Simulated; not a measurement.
# GaF3: from a guess to a relaxed structure, part 2 of 2

Aim: relax a trial structure of GaF3 and see where it ends.

DFT PBE, scalar-relativistic, plane waves, PAW.

### Step 5. Final relaxation

The end of the coarse run is made exact in the group found at a tolerance of 0.06 Å and reduced to its primitive cell.

input.yaml

```yaml
crystal:
  lattice:
    - [3.8132720828, 0.0, 0.0]
    - [0.0, 6.3049591949, 0.0]
    - [0.0, 0.0, 7.5209168073]
  atoms:
    - { symbol: Ga, position: [0.0, 0.0, 0.2478063635] }
    - { symbol: Ga, position: [0.0, 0.0, 0.7521936365] }
    - { symbol: Ga, position: [0.0, 0.5, 0.0] }
    - { symbol: F, position: [0.5, 0.0, 0.2607008862] }
    - { symbol: F, position: [0.0, 0.0, 0.0] }
    - { symbol: F, position: [0.0, 0.0, 0.5] }
    - { symbol: F, position: [0.0, 0.6970437828, 0.2032260379] }
    - { symbol: F, position: [0.0, 0.3029562172, 0.2032260379] }
    - { symbol: F, position: [0.5, 0.0, 0.7392991138] }
    - { symbol: F, position: [0.0, 0.6970437828, 0.7967739621] }
    - { symbol: F, position: [0.0, 0.3029562172, 0.7967739621] }
    - { symbol: F, position: [0.5, 0.5, 0.0] }
basis:
  ecutwfc: 420
kpoints:
  mp_grid: { grid: [6, 4, 4] }
hamiltonian:
  xc: pbe
scf:
  occupations: { method: gaussian, width: 0.02 }
output:
  forces: true
  stress: true
  eigenvalues: true
  write_density: true
  write_potential: true
  elf: true
  volumetric_format: npy
relax:
  adjacent_minimum: "off"
  f_tol: 0.01
  max_steps: 80
  cell: { stress_tol: 0.05 }
```

Launch:

```bash
$ dft run input.yaml --threads 1 --pin off --max-ram 2560MiB --backend cpu --events-out ev --progress --plain --runs-dir out
```

Output (excerpt; [...] marks lines left out):

```text
Warning: RAYON_NUM_THREADS=1 ignored (pool sized by the plan → 1); use --threads N
[...]
Pseudopotentials: kind: paw
Pseudopotential: Ga, paw, valence charge 13, recommended cutoff 420 eV (normal), Ga.paw
Pseudopotential: F, paw, valence charge 7, recommended cutoff 420 eV (normal), F.paw
Functional definition: PBE
[...]
Crystal: 12 atoms, lattice volume = 180.822 Å³
Basis set: ecut = 420 eV, 3577 PW (Γ), exchange–correlation on 54×90×108 points (8 copies of the dense FFT grid, shifted against one another)
Bands: 63, of which v1, the nominal top of the filled ones, is band 51 counted from 1 (50 counted from 0)
Symmetry: 8 space group operations
Space group: Pmmm (ITA 47), of the structure as read, at distance tolerance 5.7e-5 Å
k-points: 36 of 96
[...]
SCF iter   1: F=—  HF=-18629.659881 eV  |F-HF|=—  |Δ(HF+E_count)|=         —  Δρ=1.32e-3  dr2=2.00e-3  ethr=1.77e-3  ⟨swp⟩=6.1  Hψ=8030  notcnv=0  defer=47
[...]
WARN: The output density's exchange-correlation potential varies sharply where the density is thin. Do not read a vacuum level from v_tot or v_xc, or from such a field of the output density. On a cell that repeats whose density bears no net charge and no dipole along the vacuum's axis use [...]
--- Relaxed structure (3 steps of the walk, 3 accepted, 1 SCFs on fresh bases) ---
  F+E_penalty+E_count = -18629.66691305 eV   max|allowed force component| = 1.760e-3 eV/Å   (the final SCF, on the basis selected at the relaxed cell)
  cell:  # Å, volume = 181.2009 Å³
    - [3.8185283854505596, 0.0, 0.0]
    - [0.0, 6.311795844762341, 0.0]
    - [0.0, 0.0, 7.518156892014733]
  atoms:
    - { symbol: Ga, position: [5.261038241809065e-37, 0.0, 0.24775822995232283] }
    - { symbol: Ga, position: [5.261038241809065e-37, 0.0, 0.7522417700476773] }
    - { symbol: Ga, position: [5.261038241809065e-37, 0.5, 0.0] }
    - { symbol: F, position: [0.5, 0.0, 0.26052716094107703] }
    - { symbol: F, position: [5.261038241809065e-37, 0.0, 0.0] }
    - { symbol: F, position: [5.261038241809065e-37, 0.0, 0.5] }
    - { symbol: F, position: [5.261038241809065e-37, 0.6972049787024208, 0.2030999428916179] }
    - { symbol: F, position: [5.261038241809065e-37, 0.30279502129757924, 0.2030999428916179] }
    - { symbol: F, position: [0.5, 0.0, 0.739472839058923] }
    - { symbol: F, position: [5.261038241809065e-37, 0.6972049787024208, 0.7969000571083821] }
    - { symbol: F, position: [5.261038241809065e-37, 0.30279502129757924, 0.7969000571083821] }
    - { symbol: F, position: [0.5, 0.5, 0.0] }
```

Run time: 2.2 min. Hardware: 1 thread of Arm Neoverse V1, shared host; peak memory 0.59 GiB.

Relaxation path:

```csv
step,energy from step 1 (eV/cell),largest force component (eV/Å),pressure (GPa),volume (Å³)
1,0.0000,0.0032,0.18,180.82
2,0.0007,0.0056,0.08,181.06
3,0.0011,0.0015,-0.01,181.20
4,-0.0007,0.0018,0.01,181.20
```

Step 1 is the start. Step 4 repeats the geometry before it on a plane-wave basis chosen anew for that cell, so its energy need not be comparable with the rows above.

|  | before | after | change |
| --- | --- | --- | --- |
| a (Å) | 3.813 | 3.819 | +0.1 % |
| b (Å) | 6.305 | 6.312 | +0.1 % |
| c (Å) | 7.521 | 7.518 | 0.0 % |
| volume (Å³/atom) | 15.07 | 15.10 | +0.2 % |
| shortest distance (Å) | 1.864 | 1.863 | -0.1 % |
| space group (0.01 Å) | Pmmm | Pmmm | same |

Forces and stress were held to the start's 8 operations: a distortion of lower symmetry was not tested.

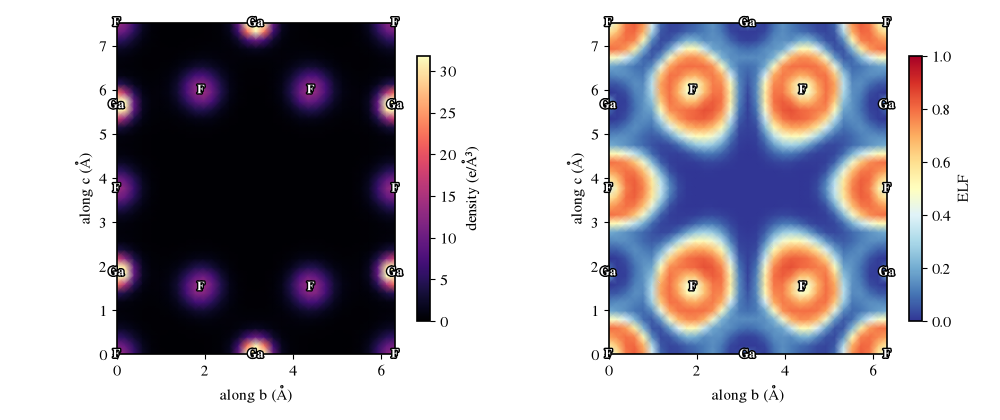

Density (left) and ELF (right) in a lattice plane of the grid's cell (edges 6.31 and 7.52 Å, at 0.000 of the third edge), which holds Ga and F. Only atoms in the plane are labelled; the density scale stops at 31.79 e/Å³. Both are smooth fields of the valence electrons: close to the nuclei they are not physical.

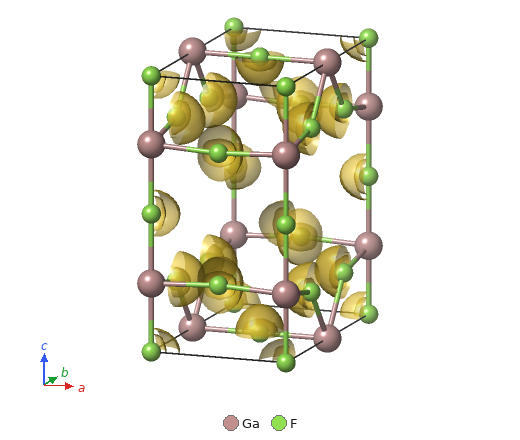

Surface of ELF = 0.77, drawn in one cell.

The highest ELF values outside the cores: 0.85 beside F, off the lines to its neighbours, 0.6 Å from F; 0.83 in the shell around F, 0.6 Å from F.

### Step 6. Summary of results

What follows sums up all 2 parts. Changes of volume or cell count from the first structure of part 1.

```
                                                              quantity                                                                      value
                                symmetry at the end (tolerance 0.02 Å)                                                  space group Pmmm (No. 47)
                                                     conventional cell  a = 3.819 Å, b = 6.312 Å, c = 7.518 Å, α = 90.00°, β = 90.00°, γ = 90.00°
                                                                volume                                                              15.10 Å³/atom
energy over the elements (uncorrected; H, N, O, F and Cl as molecules)                                                              -2.52 eV/atom
                                                       gap on the mesh                                                                    3.92 eV
```

The space group Pmmm (No. 47) is kept, and the volume per atom grows by 2.0 % from the first guess. It lies below the elements, which doesn't yet make it stable: competing phases were not computed in this session. No finished test with a distortion of lower symmetry is shown, so the end may be a saddle point. Where forces pass 15 eV/Å atoms stand far too close, the PAW spheres overlap strongly and those numbers are rough. Other magnetic orders were not searched.
